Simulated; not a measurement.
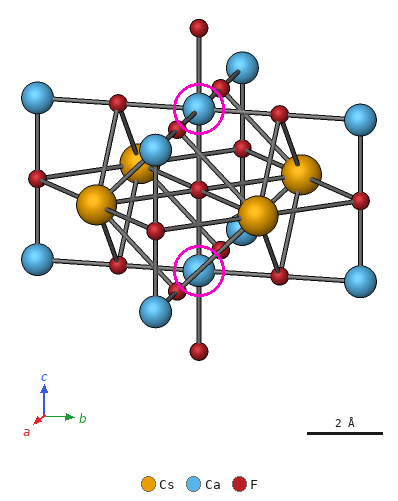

Perfect CsCaF3. A ball-and-stick model of the atoms within 5.5 Å of one point, seen slightly off an axis.

Level of theory: DFT, PBEsol, PAW, plane waves. Settings: plane-wave cutoff 420 eV; k-point mesh 1 × 1 × 1; mesh shifted by (0.25, 0.25, 0.25); collinear spin. Fermi-Dirac smearing of 0.01 eV. The axes drawn are those of the host's conventional cell.

Two calcium atoms are replaced by lithium, the two sites 4.5 Å apart at the ringed places, in charge state 0. The supercell has 40 sites, and the atoms are relaxed at the host's cell.

**How do the neighbours respond?**

One site: in the host the Ca atom has 6 F at 2.25 Å; the Li atom ends with 3 F at 1.88 to 1.94 Å. The other site: in the host the Ca atom has 6 F at 2.25 Å; the Li atom ends with 4 F at 1.90 to 2.01 Å. Of the host's atoms, a fluorine atom moves furthest from its site, by 0.72 Å. The Li atom itself moves about 0.54 Å from where it was put, the exact value depending on how a shift of the host is counted. The Li atom itself moves about 0.42 Å from where it was put, the exact value depending on how a shift of the host is counted. The cell's net moment is 2.00 μB.

The relaxed defect, seen from the same direction:

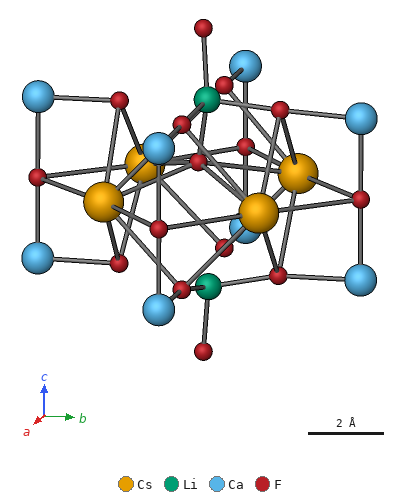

Timing: the PBEsol relaxation behind this (40 atoms in its input) took 18 s on one NVIDIA GB200 GPU, with 8 threads of Arm Neoverse V2. Launch command: `dft run in.yaml --threads 8 --pin off --max-ram 118750MiB --runs-dir r --events-out ev --progress --plain --backend cuda --devices 0, --max-vram 170GiB`. The machine was shared with other jobs. The program was a development build.
